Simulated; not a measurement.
# A Si vacancy and N started on a Si site in diamond Si, 63 atoms, charge 0

Aim: the barrier for an atom's jump, from a relaxed start and a climbing-image band; single points by other levels frame it (PBEsol and HSE06).

Method: density functional theory, PAW datasets, plane waves.

## Step 1: Starting point

63 atoms (62 Si, 1 N); a = 10.866 Å, b = 10.866 Å, c = 10.866 Å, α = 90.00°, β = 90.00°, γ = 90.00°. All atoms were shaken off their sites by about 0.02 Å along each axis. Defect site 1: (0.500, 0.500, 0.500). Defect site 2: (0.625, 0.625, 0.625). Starting moments add up to 1 μB.

Steps to follow: (2) PBEsol relaxation at the single k point (¼, ¼, ¼), on 1 × NVIDIA H100 80GB HBM3 with 4 threads of AMD EPYC 7R13; (3) HSE06 single point at the single k point (¼, ¼, ¼), on 1 × NVIDIA H100 80GB HBM3 with 4 threads of AMD EPYC 7R13; (4) PBEsol band at the single k point (¼, ¼, ¼), on 1 × NVIDIA H100 80GB HBM3 with 4 threads of AMD EPYC 7R13; (5) HSE06 single point at the single k point (¼, ¼, ¼), on 1 × NVIDIA H100 80GB HBM3 with 4 threads of AMD EPYC 7R13.

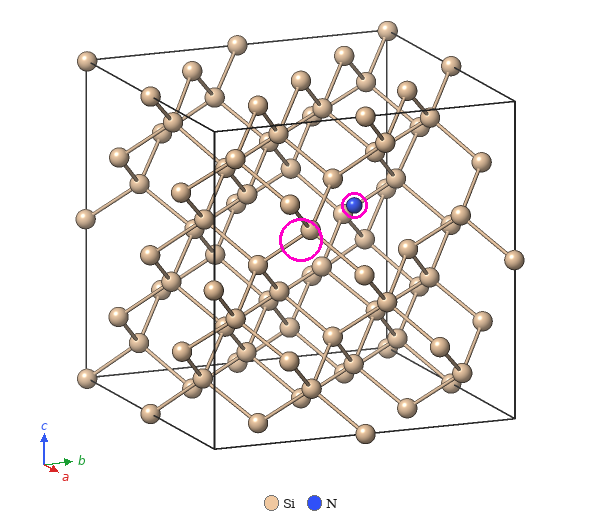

The starting cell, seen slightly off an axis (silicon light orange, nitrogen blue). Rings mark the defect. Atoms on faces are repeated.

## Step 2: PBEsol relaxation in the fixed cell

Contents of in.yaml:

```yaml
crystal:
  lattice:
    - [10.865579, 0.000000, 0.000000]
    - [0.000000, 10.865579, 0.000000]
    - [0.000000, 0.000000, 10.865579]
  atoms:
    - { symbol: Si, position: [0.005539, 0.000462, 0.998135] }
    - { symbol: Si, position: [0.002071, 0.996875, 0.500546] }
    - { symbol: Si, position: [0.003325, 0.501231, 0.000373] }
    - { symbol: Si, position: [0.996717, 0.500300, 0.499288] }
    - { symbol: Si, position: [0.498257, 0.001510, 0.997956] }
    - { symbol: Si, position: [0.501408, 0.998735, 0.498962] }
    - { symbol: Si, position: [0.502520, 0.499696, 0.000886] }
    - { symbol: Si, position: [0.122326, 0.123196, 0.125378] }
    - { symbol: Si, position: [0.122050, 0.125187, 0.625796] }
    - { symbol: Si, position: [0.123607, 0.624012, 0.126170] }
    - { symbol: Si, position: [0.124449, 0.627332, 0.626771] }
    - { symbol: Si, position: [0.618846, 0.123635, 0.125128] }
    - { symbol: Si, position: [0.622787, 0.127056, 0.626723] }
    - { symbol: Si, position: [0.624095, 0.623339, 0.123704] }
    - { symbol: Si, position: [0.249346, 0.246133, 0.998763] }
    - { symbol: Si, position: [0.249526, 0.253429, 0.500561] }
    - { symbol: Si, position: [0.249097, 0.751769, 0.998089] }
    - { symbol: Si, position: [0.248804, 0.748200, 0.500208] }
    - { symbol: Si, position: [0.750562, 0.251509, 0.001978] }
    - { symbol: Si, position: [0.748104, 0.252028, 0.499245] }
    - { symbol: Si, position: [0.749148, 0.748265, 0.000817] }
    - { symbol: Si, position: [0.749784, 0.750901, 0.502388], spin: 0.143 }
    - { symbol: Si, position: [0.371803, 0.374534, 0.128246] }
    - { symbol: Si, position: [0.375587, 0.375250, 0.626684], spin: 0.143 }
    - { symbol: Si, position: [0.376241, 0.874458, 0.124678] }
    - { symbol: Si, position: [0.373049, 0.871057, 0.628052] }
    - { symbol: Si, position: [0.875395, 0.376399, 0.126330] }
    - { symbol: Si, position: [0.873767, 0.373944, 0.626554] }
    - { symbol: Si, position: [0.873477, 0.878350, 0.127239] }
    - { symbol: Si, position: [0.873996, 0.873257, 0.624705] }
    - { symbol: Si, position: [0.251231, 0.000115, 0.248294] }
    - { symbol: Si, position: [0.249452, 0.003017, 0.749857] }
    - { symbol: Si, position: [0.249967, 0.499797, 0.251394] }
    - { symbol: Si, position: [0.248553, 0.501678, 0.750984] }
    - { symbol: Si, position: [0.749692, 0.998972, 0.250929] }
    - { symbol: Si, position: [0.747232, 0.996636, 0.751699] }
    - { symbol: Si, position: [0.750032, 0.500423, 0.250160] }
    - { symbol: Si, position: [0.749945, 0.500387, 0.748080], spin: 0.143 }
    - { symbol: Si, position: [0.374937, 0.122924, 0.375189] }
    - { symbol: Si, position: [0.374000, 0.129072, 0.876694] }
    - { symbol: Si, position: [0.373842, 0.624092, 0.374808], spin: 0.143 }
    - { symbol: Si, position: [0.377005, 0.624841, 0.873894] }
    - { symbol: Si, position: [0.876652, 0.123080, 0.371378] }
    - { symbol: Si, position: [0.873619, 0.123715, 0.873528] }
    - { symbol: Si, position: [0.876280, 0.627270, 0.375289] }
    - { symbol: Si, position: [0.876134, 0.621113, 0.878003] }
    - { symbol: Si, position: [0.000185, 0.249120, 0.252530] }
    - { symbol: Si, position: [0.000994, 0.251149, 0.746596] }
    - { symbol: Si, position: [0.001291, 0.749702, 0.249955] }
    - { symbol: Si, position: [0.004054, 0.749670, 0.752931] }
    - { symbol: Si, position: [0.500109, 0.248679, 0.249844] }
    - { symbol: Si, position: [0.499153, 0.250815, 0.749691] }
    - { symbol: Si, position: [0.498349, 0.750724, 0.251886] }
    - { symbol: Si, position: [0.501125, 0.746789, 0.752107], spin: 0.143 }
    - { symbol: Si, position: [0.125875, 0.375106, 0.380254] }
    - { symbol: Si, position: [0.123547, 0.374408, 0.874937] }
    - { symbol: Si, position: [0.123938, 0.873703, 0.380682] }
    - { symbol: Si, position: [0.124241, 0.877783, 0.875407] }
    - { symbol: Si, position: [0.626073, 0.375398, 0.376516], spin: 0.143 }
    - { symbol: Si, position: [0.626251, 0.372431, 0.873775] }
    - { symbol: Si, position: [0.626113, 0.874918, 0.373366] }
    - { symbol: Si, position: [0.624706, 0.877187, 0.876009] }
    - { symbol: N, position: [0.628656, 0.623503, 0.624707], spin: 0.143 }
  symmetry: { detect: false }
kpoints:
  mp_grid: { grid: [1, 1, 1], shift: [0.25, 0.25, 0.25] }
hamiltonian:
  xc: pbesol
magnetization:
  spin_polarized: true
scf:
  occupations: { method: fermi_dirac, width: 0.01 }
relax:
  f_tol: 0.03
  max_steps: 80
  escape_saddle: false
  adjacent_minimum: "off"
output:
  forces: true
  eigenvalues: true
  populations: true
  write_density: true
  write_potential: true
  elf: true
  volumetric_format: npy
```

Command:

```bash
dft run in.yaml --threads 4 --pin off --max-ram 42750MiB --runs-dir r --events-out ev --progress --plain --backend cuda --devices 0, --max-vram 37GiB
```

What it wrote:

```text
Pseudopotentials: kind: paw
Functional definition: PBEsol
  exchange = pbesol_x
  correlation = pbesol_c
Crystal: 63 atoms, lattice volume = 1282.799 Å³
Basis set: ecut = 420 eV, 25173 PW (Γ), exchange–correlation on 150×150×150 points (8 copies of the dense FFT grid, shifted against one another)
Bands: 191, of which v1, the nominal top of the filled ones, is band 127 counted from 1 (126 counted from 0)
Symmetry: 1 space group operations
k-points: 1
Non-local potential: Si, projectors of the file, l = 0: 2, l = 1: 2, l = 2: 2
Non-local potential: N, projectors of the file, l = 0: 2, l = 1: 2, l = 2: 1
PAW form: soft (Blöchl's): semilocal exchange-correlation on the pseudo side does not see the compensation charge
PAW frozen core: Si, regenerated for the run's functional, and the local potential with it (the file was generated under x = pbe(κ = 0.804, μ = 0.2195149727645171), c = pbe(β = 0.06672455060314922))
PAW frozen core: N, regenerated for the run's functional, and the local potential with it (the file was generated under x = pbe(κ = 0.804, μ = 0.2195149727645171), c = pbe(β = 0.06672455060314922))
PAW one-centre angular grid: Si, 110 points (default); XC on 64 Gauss nodes
PAW one-centre angular grid: N, 110 points (default); XC on 64 Gauss nodes
Initial density: superposition of atomic densities (chi_scale 0.1, normalization cell, long waves kept (reshape's long-wave potential 0.40 eV rms))
Starting moments: Σ|m| = 1.001 μB on 7 of 63 sites
Initial wavefunctions: pseudopotential atomic-orbital guess
Functional: x = pbesol(κ = 0.804, μ = 0.12345679012345678), c = pbesol(β = 0.046)
SCF iter   1: F=—  HF=-38915.839567 eV  |F-HF|=—  |Δ(HF+E_count)|=         —  Δρ=2.77e-2 (↑2.77e-2 ↓2.71e-2)  dr2=7.19e1  dr2_m=1.41e-2  M=0.912 μB ∫|m|=1.014 μB  β_m=0.30  ethr=3.10e-3  ⟨swp⟩=6.0  Hψ=1776  notcnv=0  defer=65
preconditioner: auto → Kerker (q_TF=auto, 2.082 Å⁻¹)  [metal: Δε(μ)=0.021 eV  Ē_g=7.898 eV  σ=0.010 eV  W_gap=0.47  n_scr=178 (ndim 8)  ℏωp=16.5 eV  f_vac=0.000  D(μ)=44.58/eV (n_scr^D=340)]
spin=Collinear: Kerker preconditioning applied to the charge; magnetization (m = ρ↑ − ρ↓) channel mixes plain (no charge-response kernel on spin).
[... 18 lines of SCF cycles left out ...]
SCF iter  18: F=—  HF=-38904.759692 eV  |F-HF|=—  |Δ(HF+E_count)|=   2.20e-6  Δρ=1.44e-5 (↑1.44e-5 ↓2.14e-6)  dr2=1.03e-5  dr2_m=7.38e-7  M=1.000 μB ∫|m|=1.112 μB  β_m=0.80  ethr=7.39e-9  ⟨swp⟩=11.0  Hψ=3002  notcnv=0
SCF iter  19: F=-38904.759693 eV  HF=-38904.759694 eV  |F-HF|=6.30e-7  |Δ(HF+E_count)|=   2.12e-6  Δρ=3.95e-6 (↑3.95e-6 ↓6.72e-7)  dr2=8.75e-7  dr2_m=5.38e-8  M=1.000 μB ∫|m|=1.113 μB  ethr=4.06e-9  ⟨swp⟩=13.5  Hψ=3496  notcnv=0
SCF 1 converged in 19 iterations: F = -38904.759693 eV  dr2 = 8.75e-7
relax step   1: F+E_penalty+E_count = -38904.75969325 eV  Δ(F+E_penalty+E_count) = +0.000e0 eV  max|allowed force component| = 1.859e0 eV/Å  Δτ_max = 0.0000 Å  (19 SCF iters, dr2 threshold 2.25e-5 eV, accepted)
[... 6 lines left out ...]
relax step   2: F+E_penalty+E_count = -38906.85877809 eV  Δ(F+E_penalty+E_count) = -2.099e0 eV  max|allowed force component| = 1.495e0 eV/Å  Δτ_max = 0.1948 Å  (12 SCF iters, dr2 threshold 1.00e-4 eV, accepted)
[... 22 lines left out ...]
  E_hartree    = 620.901553
  E_xc         = -3436.469485
  E_vxc        = -2962.414685  (∫ρ·V_xc dr)
  E_paw        = -31052.938479  (= ΣΔE_a)
  E_vpaw       = -168.478708  (= ΣTr[D̂ρ^β])
  E_aug_tail   = 0.000471  (compensation charges beyond the density's cutoff)
  E_ewald      = -7137.405511
  E_core_change = 1.984860  (= ΣΔE_core)
  E_smearing   = -0.000000  (= −TS)
  E_closure    = -0.000000  (closes the sum)
  Σ components = -38908.277330   (vs F -38908.277330, Δ=0.00e0)
--- Forces (eV/Å), atoms counted from 1 ---
  atom   1  Si     0.00172520    -0.00008889     0.00258051
  atom   2  Si    -0.00091000     0.00336393     0.00095290
  atom   3  Si    -0.00052861     0.01121571    -0.00146436
[... 6 atoms left out ...]
  atom  10  Si     0.00307607    -0.01401989     0.00150375
[... 9 atoms left out ...]
  atom  20  Si     0.00361808    -0.00202240    -0.00017640
[... 1 atom left out ...]
  atom  22  Si    -0.00750386    -0.00549396     0.01548266
[... 1 atom left out ...]
  atom  24  Si     0.00444166    -0.01148670     0.02043738
[... 13 atoms left out ...]
  atom  38  Si     0.00114085     0.01484183    -0.00383477
[... 2 atoms left out ...]
  atom  41  Si     0.00718361     0.00641886    -0.00903477
  atom  42  Si    -0.00296990     0.00315910    -0.00373268
[... 10 atoms left out ...]
  atom  53  Si    -0.01343872     0.00412344     0.00053958
  atom  54  Si     0.00649019     0.00222005    -0.00397394
[... 4 atoms left out ...]
  atom  59  Si    -0.00555659    -0.01180322     0.00426552
[... 3 atoms left out ...]
  atom  63  N      0.00270819    -0.00178051    -0.00325481
  max |Σ_I F_I| component: 2.04e-6 eV/Å
--- Band table (eV) ---
[... 2 lines left out ...]
--- Relaxed structure (12 steps of the walk, 11 accepted, 0 SCFs on fresh bases) ---
  F+E_penalty+E_count = -38908.27733007 eV   max|allowed force component| = 2.044e-2 eV/Å
  atoms:
    - { symbol: Si, position: [-7.45067366021103e-5, -0.0004209481136446539, 1.000608167697944] }
    - { symbol: Si, position: [-0.0033335588813387987, 0.9994916798786311, 0.5004162738795441] }
[... 17 atoms left out ...]
    - { symbol: Si, position: [0.7436024934633071, 0.25251186048804775, 0.5028000670625337] }
[... 1 atom left out ...]
    - { symbol: Si, position: [0.7361378373349996, 0.7363694778829589, 0.5320508336646979] }
[... 1 atom left out ...]
    - { symbol: Si, position: [0.3920296858865766, 0.3739727211738986, 0.600287926889986] }
[... 13 atoms left out ...]
    - { symbol: Si, position: [0.7361869275968776, 0.5308729992725622, 0.7369155461084969] }
[... 2 atoms left out ...]
    - { symbol: Si, position: [0.3732896898017935, 0.6192641204868617, 0.37452052263937025] }
    - { symbol: Si, position: [0.3868626510781097, 0.6233446509265973, 0.8638676303200934] }
[... 11 atoms left out ...]
    - { symbol: Si, position: [0.531368780107322, 0.7362536669721907, 0.7367220528854461] }
[... 4 atoms left out ...]
    - { symbol: Si, position: [0.6003579180945279, 0.3736919950426191, 0.3924990954719312] }
[... 3 atoms left out ...]
    - { symbol: N, position: [0.654759459516499, 0.6545105670332788, 0.6554110596454136] }
--- Löwdin populations: 63 sites ---
  site symbol       q [e]    m [muB]
     0     Si      3.9627     0.0010
     1     Si      3.9689     0.0226
[... 17 atoms left out ...]
    19     Si      3.9625     0.0281
[... 1 atom left out ...]
    21     Si      3.5752     0.0041
[... 1 atom left out ...]
    23     Si      3.9744     0.0574
[... 13 atoms left out ...]
    37     Si      3.5770     0.0062
[... 2 atoms left out ...]
    40     Si      4.0473     0.5007
    41     Si      3.9882     0.0034
[... 11 atoms left out ...]
    53     Si      3.5750     0.0042
[... 4 atoms left out ...]
    58     Si      3.9745     0.0631
[... 3 atoms left out ...]
    62      N      5.8085     0.0007
  spilling = 0.009348 (of n_electrons = 253.000000)
```

Wall time 21 s (1 × NVIDIA H100 80GB HBM3 with 4 threads of AMD EPYC 7R13, shared host); peak host memory 1.5 GiB.

The walk:

| accepted step | energy change (eV) | largest force component (eV/Å) | SCF cycles |
| --- | --- | --- | --- |
| 1 | 0.000 | 1.859 | 19 |
| 2 | -2.099 | 1.495 | 12 |
| 3 | -3.260 | 0.504 | 11 |
| 4 | -3.450 | 0.202 | 9 |
| 5 | -3.490 | 0.091 | 7 |
| 6 | -3.496 | 0.082 | 9 |
| 7 | -3.502 | 0.038 | 8 |
| 8 | -3.504 | 0.038 | 9 |
| 9 | -3.510 | 0.079 | 10 |
| 10 | -3.513 | 0.065 | 8 |
| 11 | -3.518 | 0.020 | 11 |

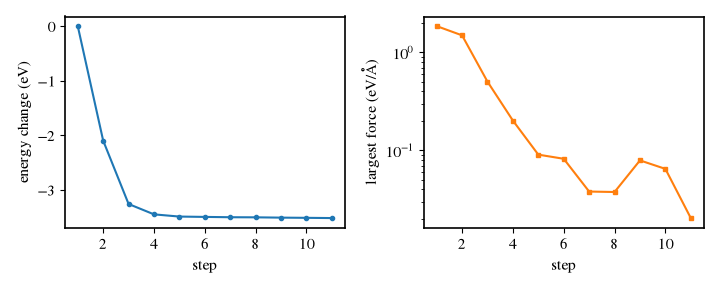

Energy and largest force component along the relaxation.

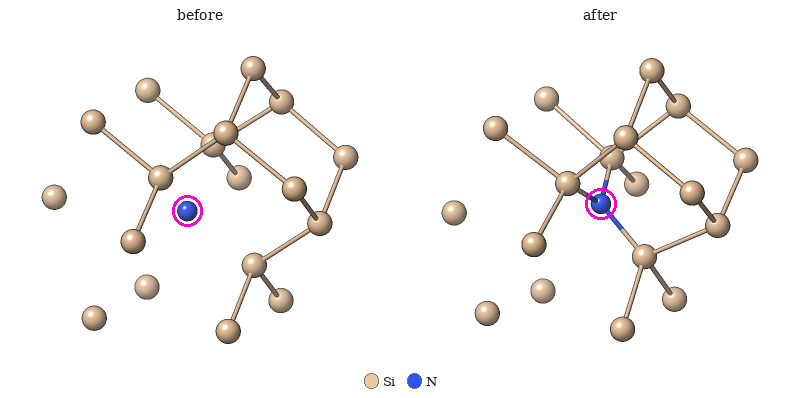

Close-up of the defect before (left) and after (right) the relaxation. The placed atom is ringed.

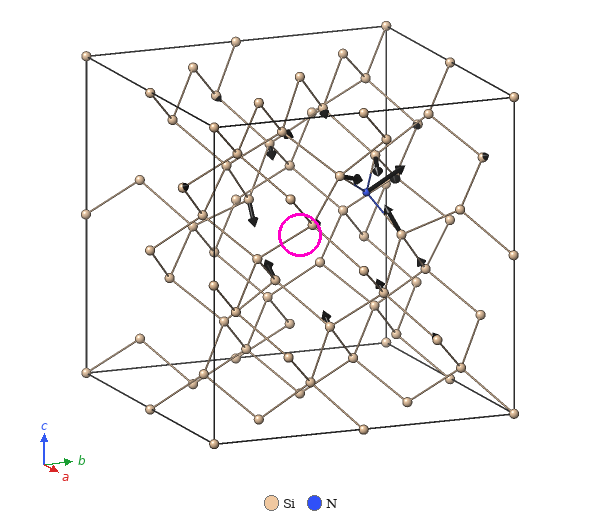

The relaxed cell; black arrows show the larger shifts of the atoms, drawn 3 times longer.

Distances from the placed atom N63:

| atom | before (Å) | after (Å) | own shift (Å) |
| --- | --- | --- | --- |
| Si54 | 2.373 | 1.835 | 0.386 |
| Si22 | 2.327 | 1.836 | 0.388 |
| Si38 | 2.307 | 1.836 | 0.383 |
| Si46 | 3.848 | 3.380 | 0.086 |
| Si62 | 3.880 | 3.385 | 0.065 |
| Si30 | 3.804 | 3.386 | 0.055 |
| Si45 | 3.819 | 3.703 | 0.199 |
| Si42 | 3.848 | 3.704 | 0.154 |

Top filled level 6.225 eV, lowest empty level 6.504 eV: 0.28 eV apart at the single k point (¼, ¼, ¼).

Where the spin sits (Löwdin, μB): Si41 +0.50, Si59 +0.06, Si24 +0.06, Si10 +0.04, Si57 +0.03, Si25 +0.03.

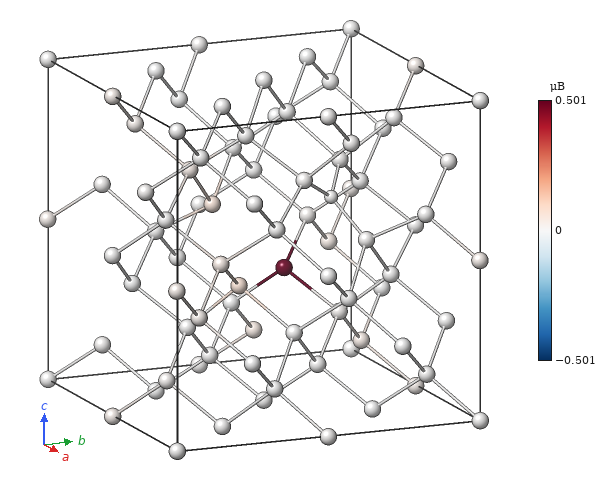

The cell with each atom coloured by its Löwdin moment.

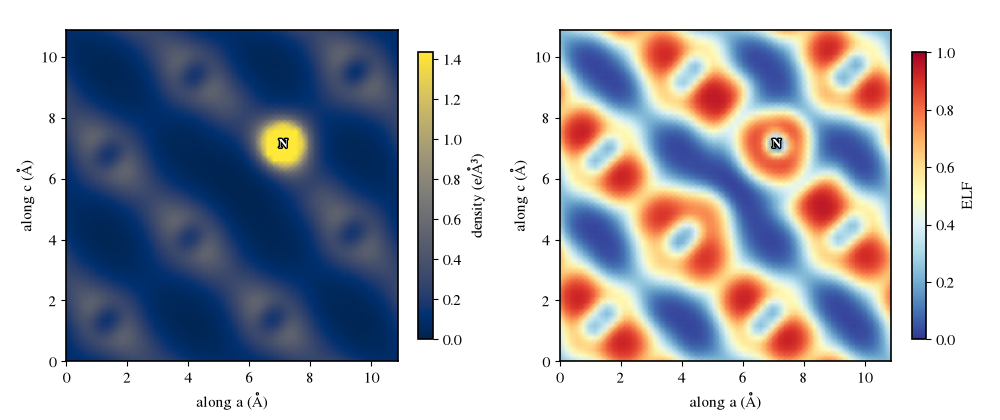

Density (left) and ELF (right) in a lattice plane of the grid's cell (edges 10.87 and 10.87 Å, at 0.655 of the third edge), which holds N. Only atoms in the plane are labelled; the density scale stops at 1.43 e/Å³. Both are smooth fields of the valence electrons: close to the nuclei they are not physical.

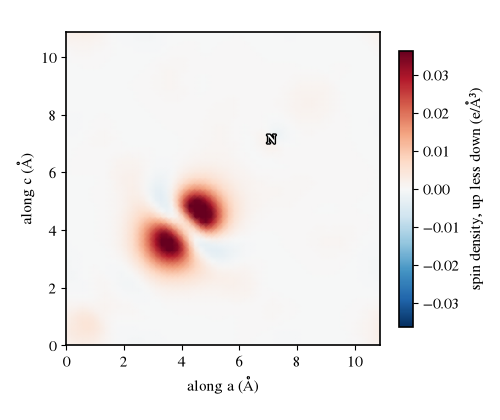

Spin density in a lattice plane of the grid's cell (edges 10.87 and 10.87 Å, at 0.655 of the third edge), which holds N.

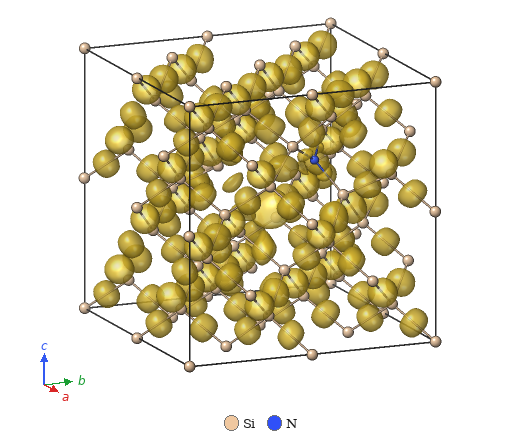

Surface of ELF = 0.85, drawn in one cell.

Maxima of ELF outside the ion cores: 0.96 beside Si, off the lines to its neighbours, 1.0 Å from Si; 0.96 on the Si–Si line, 1.0 Å from Si; 0.90 in the shell around Si, 1.0 Å from Si.

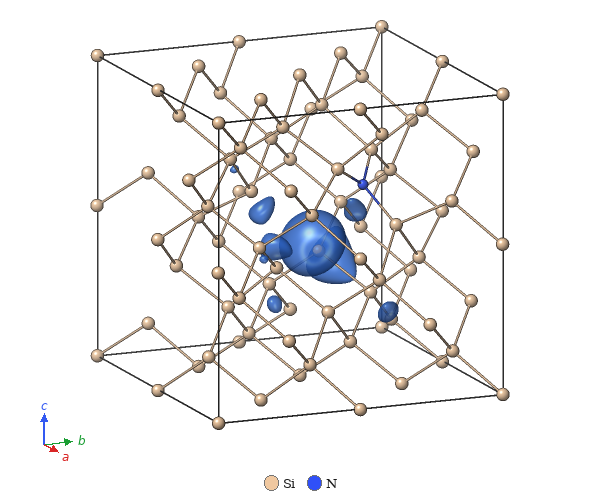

Spin density, surfaces at ±0.018 e/Å³ (up blue, down orange).

(Part 1 of 4 ends here.)
